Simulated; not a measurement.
Density-of-states calculation of BiClO

System: BiClO (disordered cell, 6 atoms in the cell).
Method: DFT with PBE, PAW plane waves, no spin polarisation.

The structure is a generated disordered packing, not a quenched model of a glass. Figures and captions count atoms from 1; the log counts them from 0 in places.

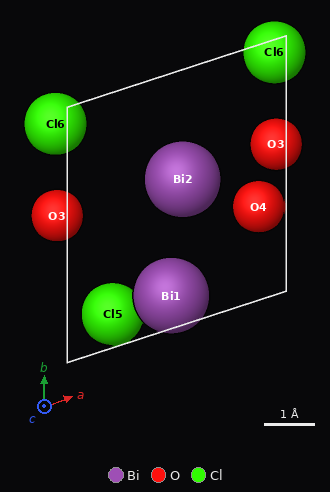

Figure 1. The structure as given in the input (spheres-only view of the cell of the calculation, along the c axis; atoms are numbered from 1 in the order of the input).

The input:
```yaml
crystal:
  lattice:
    - [4.767454, 0.598573, -0.639285]
    - [1.15483, 5.089404, -1.168203]
    - [-0.788275, -0.054459, 5.37942]
  atoms:
    - { symbol: Bi, position: [0.475278, 0.1295, 0.873758] }
    - { symbol: Bi, position: [0.527012, 0.570466, 0.4251] }
    - { symbol: O, position: [0.954362, 0.588321, 0.210694] }
    - { symbol: O, position: [0.874293, 0.366173, 0.847466] }
    - { symbol: Cl, position: [0.207362, 0.132184, 0.305775] }
    - { symbol: Cl, position: [0.946356, 0.95013, 0.559775] }
kpoints:
  mp_grid: { grid: [4, 4, 4], shift: [0.0, 0.0, 0.0] }
magnetization:
  spin_polarized: false
scf:
  occupations: { method: gaussian, width: 0.037 }
  lower_state_search: "off"
  max_iter: 200
hamiltonian:
  pseudopotentials: { kind: paw }
  xc: pbe
basis:
  ecutwfc: 420
  fft_grid_basis: typed
output:
  forces: true
  stress: true
  eigenvalues: true
  bader: true
  populations: true
  elf: true
  write_potential: true
  volumetric_format: npy
  dos:
    e_range: [-12, 8]
    de: 0.05
    projected: { site_lists: { Bi: [Bi], Cl: [Cl], O: [O] } }
checkpoint:
  read: saved_state
```

Output:
```
Warning: checkpoint.read: basis.xc_grid differs: saved 1, current 2 (points along each axis for each point of the dense box; where the key is left out runs that use forces, runs that use the stress, dielectric runs by a finite field, finite-displacement phonons, runs of phonons.displacement_patterns under a GGA or a meta-GGA, phonons by method: dfpt, dielectric runs by the response, runs on support functions, runs on PAW files under a meta-GGA or a hybrid on one, runs at kind: all_electron or under a hybrid on a GGA, runs under a text's formulas of a gradient, and runs on PAW files that evaluate rPW86 or Becke's exchange or LYP's correlation can take a finer level, which can go by the root key accuracy; a number is taken as typed: the saved number, typed, holds this deck to the state's level, where the deck is accepted there); the SCF iterates at this deck's level from the saved density; a trajectory continued from that state goes on on another energy surface; basis.xc_grid: 1, typed and accepted, keeps it on the saved one
Engine: dft, x86_64-unknown-linux-gnu
Pseudopotentials: kind: paw
Pseudopotential: Bi, paw, valence charge 15, recommended cutoff 420 eV (normal), Bi.paw
Pseudopotential: O, paw, valence charge 6, recommended cutoff 420 eV (normal), O.paw
Pseudopotential: Cl, paw, valence charge 7, recommended cutoff 420 eV (normal), Cl.paw
Functional definition: PBE
  parameter kappa = 0.804
  parameter beta = 0.06672455060314922
  exchange = pbe_x(kappa = kappa, mu = beta*pi^2/3)
  correlation = pbe_c(beta = beta)
Crystal: 6 atoms, lattice volume = 124.528 Å³
Basis set: ecut = 420 eV, 2409 PW (Γ), exchange–correlation on 72×72×80 points (8 copies of the dense FFT grid, shifted against one another)
Bands: 34, of which v1, the nominal top of the filled ones, is band 28 counted from 1 (27 counted from 0)
Symmetry: 1 space group operations
Space group: P1 (ITA 1), of the structure as read, at distance tolerance 5.0e-5 Å
k-points: 36 of 64 (time reversal used)
Non-local potential: Bi, projectors of the file, l = 0: 2, l = 1: 2, l = 2: 2, l = 3: 2
Non-local potential: O, projectors of the file, l = 0: 2, l = 1: 2, l = 2: 1
Non-local potential: Cl, projectors of the file, l = 0: 2, l = 1: 2, l = 2: 2
PAW form: soft (Blöchl's): semilocal exchange-correlation on the pseudo side does not see the compensation charge
PAW one-centre angular grid: Bi, 590 points (default); XC on 64 Gauss nodes
PAW one-centre angular grid: O, 110 points (default); XC on 64 Gauss nodes
PAW one-centre angular grid: Cl, 110 points (default); XC on 64 Gauss nodes
Initial density: read from a saved state, or passed on in memory by an earlier SCF of this step, an earlier step, the calling program or the single point that the run made first
Initial wavefunctions: pseudopotential atomic-orbital guess
Functional: x = pbe(κ = 0.804, μ = 0.2195149727645171), c = pbe(β = 0.06672455060314922)
iter 1 solved again at ethr=4.24e-7 eV; its pass at ethr=3.10e-3 eV (dr2=2.38e-4 eV) is discarded
SCF iter   1: F=—  HF=-28081.164527 eV  |F-HF|=—  |Δ(HF+E_count)|=         —  Δρ=6.90e-4  dr2=1.10e-4  ethr=4.24e-7  ⟨swp⟩=3.2  Hψ=8835  notcnv=0
preconditioner: auto → Resta (q_TF=auto, 2.388 Å⁻¹)  ε∞=3.8  [insulator: Δε(μ)=0.125 eV  Ē_g=14.833 eV  σ=0.037 eV  W_gap=0.98  n_scr=22 (ndim 8)  ℏωp=24.9 eV  f_vac=0.047  D(μ)=0.10/eV (n_scr^D=0)  ε∞_Penn≈3.8]
SCF iter   2: F=—  HF=-28081.165640 eV  |F-HF|=—  |Δ(HF+E_count)|=   1.11e-3  Δρ=3.79e-4  dr2=5.79e-5  ethr=1.96e-7  ⟨swp⟩=2.6  Hψ=1995  notcnv=0
SCF iter   3: F=—  HF=-28081.166000 eV  |F-HF|=—  |Δ(HF+E_count)|=   3.60e-4  Δρ=4.21e-4  dr2=2.35e-4  ethr=1.03e-7  ⟨swp⟩=2.0  Hψ=1872  notcnv=0
SCF iter   4: F=—  HF=-28081.166051 eV  |F-HF|=—  |Δ(HF+E_count)|=   5.14e-5  Δρ=4.97e-5  dr2=3.26e-6  ethr=1.03e-7  ⟨swp⟩=2.0  Hψ=1530  notcnv=0
SCF iter   5: F=—  HF=-28081.166053 eV  |F-HF|=—  |Δ(HF+E_count)|=   1.60e-6  Δρ=5.62e-5  dr2=4.90e-6  ethr=5.82e-9  ⟨swp⟩=2.0  Hψ=1858  notcnv=0
SCF iter   6: F=—  HF=-28081.166052 eV  |F-HF|=—  |Δ(HF+E_count)|=   4.60e-7  Δρ=1.40e-5  dr2=1.62e-7  ethr=5.82e-9  ⟨swp⟩=2.0  Hψ=1444  notcnv=0
SCF iter   7: F=-28081.166053 eV  HF=-28081.166053 eV  |F-HF|=3.04e-8  |Δ(HF+E_count)|=   4.48e-7  Δρ=3.50e-6  dr2=1.33e-8  ethr=1.79e-10  ⟨swp⟩=9.2  Hψ=8363  notcnv=0
SCF 1 converged in 7 iterations: F = -28081.166053 eV  dr2 = 1.33e-8
  greatest PAW one-centre occupation: 0.990 electrons in one spin orbital (limit 2), on the Bi atom at site 1 (counted from 0), in its partial waves of l = 2
SCF converged after 7 iterations
Free energy (F): -28081.166053 eV
Harris-Foulkes:  -28081.166053 eV  (|F-HF|=3.04e-8)
Internal energy: -28081.165989 eV  (E = F + TS)
E sigma→0 (E₀):  -28081.166021 eV
Entropy (-TS):   -0.000063 eV (-0.011 meV/atom)
Fermi energy:    8.230474 eV
--- Per-component energies (eV) ---
  E_band       = -263.902298
  E_kinetic    = 1263.120027
  E_local      = -4174.097618  (includes V_loc(G=0)·N_el)
  E_nonlocal   = 1277.811676
  E_hartree    = 1359.788163
  E_xc         = -662.025722
  E_vxc        = -717.215437  (∫ρ·V_xc dr)
  E_paw        = -22956.663113  (= ΣΔE_a)
  E_vpaw       = -633.100426  (= ΣTr[D̂ρ^β])
  E_aug_tail   = 0.003780  (compensation charges beyond the density's cutoff)
  E_ewald      = -4189.103183
  E_smearing   = -0.000063  (= −TS)
  E_closure    = -0.000000  (closes the sum)
  Σ components = -28081.166053   (vs F -28081.166053, Δ=0.00e0)
--- Forces (eV/Å), atoms counted from 1 ---
  atom   1  Bi    -0.18464658     0.51809927     0.39444418
  atom   2  Bi     0.52411299     0.04603871    -0.49253125
  atom   3  O     -0.82799167     1.18952894    -0.48335143
  atom   4  O      0.00411193     0.41190755     0.03844181
  atom   5  Cl     1.68534363    -1.07735036    -0.29645397
  atom   6  Cl    -1.20094460    -1.08824054     0.83946051
  max |Σ_I F_I| component: 1.64e-5 eV/Å
--- Stress (GPa, compression-positive) ---
       -5.980257       0.497441      -2.534381
        0.497443       6.125760      -0.218010
       -2.534380      -0.218013      -0.993924
  P = ⅓ Tr σ = -0.2828 GPa (-2.828 kbar)
--- Band table (eV; the first three rows and the last of 36) ---
  k-point 0: bands = ["-15.6181", "-15.6123", "-15.5287", "-15.4600", "-15.4430", "-15.3495", "-15.3451", "-15.2505", "-15.2263", "-15.1845", "-10.0053", "-8.1992", "-7.6795", "-6.9183", "-2.7254", "-1.7182", "2.3764", "2.8749", "2.9877", "3.6374", "4.2173", "4.3422", "4.8583", "5.1491", "5.7150", "5.9067", "7.1770", "7.6573", "8.9438", "9.7713", "10.0479", "10.8501", "11.3207", "12.6569"]
  k-point 1: bands = ["-15.6181", "-15.6115", "-15.5185", "-15.4504", "-15.4378", "-15.3507", "-15.3461", "-15.2563", "-15.2285", "-15.1998", "-9.8472", "-8.6566", "-7.4334", "-6.8277", "-2.7156", "-1.9631", "2.1656", "2.6852", "3.2895", "3.7191", "3.9399", "4.4451", "4.9695", "5.6248", "6.2317", "6.3689", "7.3523", "7.6388", "8.6766", "9.3460", "9.9735", "10.7497", "11.0913", "11.3884"]
  k-point 2: bands = ["-15.6181", "-15.6107", "-15.5084", "-15.4420", "-15.4293", "-15.3520", "-15.3468", "-15.2635", "-15.2288", "-15.2180", "-9.5502", "-9.1257", "-7.3242", "-6.7272", "-2.7139", "-2.1606", "1.9613", "2.4889", "3.3042", "3.7526", "4.1995", "4.3439", "5.6215", "5.6617", "6.5626", "7.0074", "7.8096", "7.8970", "8.5830", "8.6715", "9.3526", "10.0979", "10.6260", "11.0269"]
  k-point 35: bands = ["-15.6185", "-15.6096", "-15.5229", "-15.4552", "-15.4454", "-15.3530", "-15.3385", "-15.2541", "-15.2292", "-15.1848", "-9.6734", "-8.2416", "-7.7812", "-6.9127", "-3.6662", "-2.1731", "1.9832", "3.0870", "3.5907", "3.6513", "4.5025", "4.7901", "4.8962", "5.2951", "6.3080", "6.8380", "7.3870", "7.9926", "9.1723", "9.5784", "9.8317", "10.6900", "10.9802", "12.6237"]
--- Löwdin populations: 6 sites ---
  site symbol       q [e]
     0     Bi     14.1271
     1     Bi     14.1029
     2      O      6.5760
     3      O      6.5906
     4     Cl      7.1994
     5     Cl      7.1404
  spilling = 0.004705 (of n_electrons = 56.000000)
--- Bader charges: 6 sites ---
  site symbol  charge [e]  shift [e]
     0     Bi      1.1585     0.0000
     1     Bi      1.2101     0.0000
     2      O     -0.6918     0.0000
     3      O     -0.7635     0.0000
     4     Cl     -0.5076     0.0000
     5     Cl     -0.4058     0.0000
  estimated error of the sums over rays = 4.2e-4 e
```

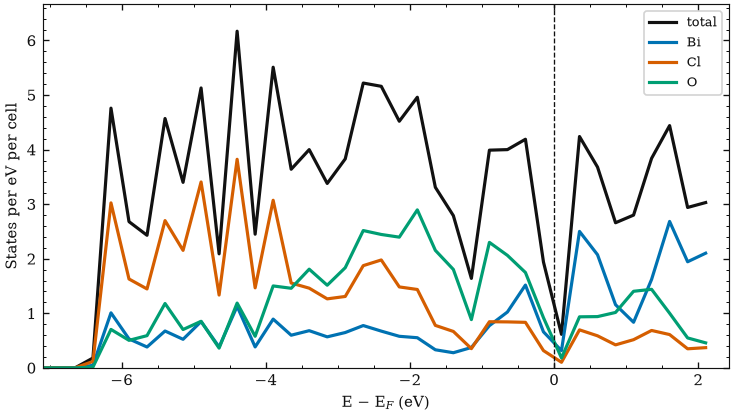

Figure 2. Density of states (projected on Löwdin-orthogonalised atomic shells), with energies from the Fermi level. There are states at the Fermi level: a metal at this level of theory. The curves stop near 2.1 eV above the Fermi level, where the computed bands end.

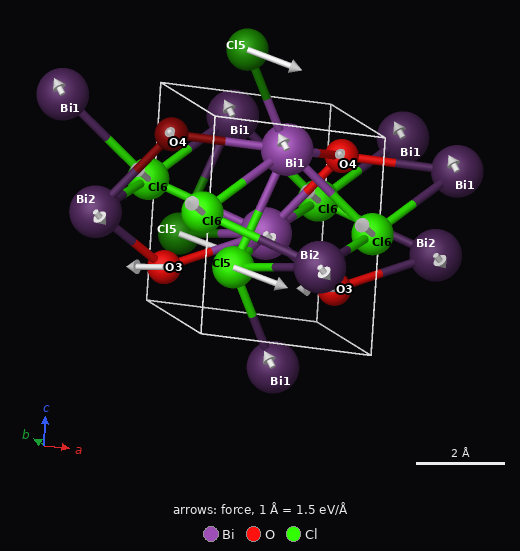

Figure 3. Forces on the atoms as white arrows (ball-and-stick view of the cell of the calculation, seen slightly off an axis; neighbours outside the cell are drawn fainter; atoms are numbered from 1 in the order of the input). The largest act on Cl5 (2.02 eV/Å); Cl6 (1.83 eV/Å); O3 (1.53 eV/Å); Bi2 (0.72 eV/Å), among others. The geometry is not a stationary point of this energy.

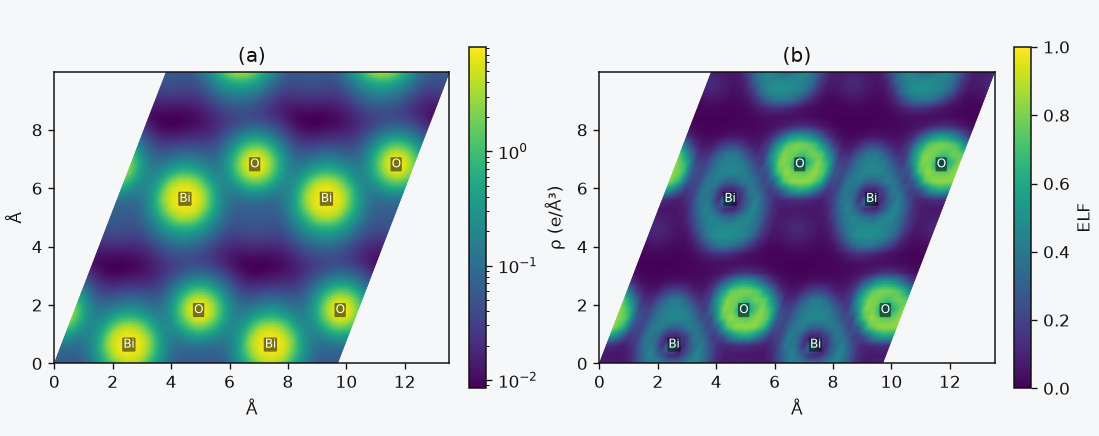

Figure 4. (a) valence pseudo-density; (b) electron localisation function on the plane of lattice vectors 1 and 2 of the input at fractional height 0.874 along vector 3, 2 × 2 cells, interpolated from points about 0.3 Å apart. The plane passes within 0.2 Å of Bi and O sites. The density in this plane falls to 0.0087 e/Å³ at its lowest. The fields are smooth PAW fields, not the true ones close to the nuclei.

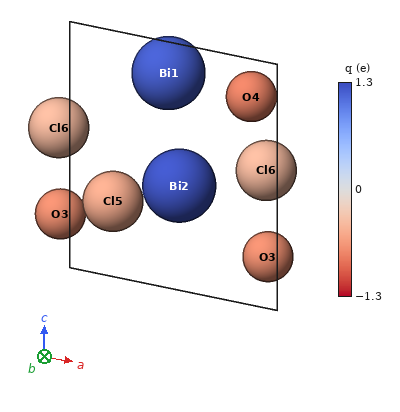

Figure 5. Bader charges, as the colour of each atom (spheres-only view of the cell of the calculation, along the b axis; atoms are numbered from 1 in the order of the input). By element: Bi +1.16 to +1.21, O −0.76 to −0.69 and Cl −0.51 to −0.41 e.

Results in brief:

```tsv
quantity	value
outcome	converged
electrons treated	56
free energy	−28081.1661 eV
Fermi energy	8.230 eV
pressure	−0.28 GPa
electronic character	metal
largest force (length of the vector)	2.022 eV/Å
hardware	2 threads of an x86-64 CPU, shared host
wall time	18 s (CPU time 35 s)
peak memory	0.49 GiB
```

Notes:

Spin–orbit coupling is left out, which matters for Bi.
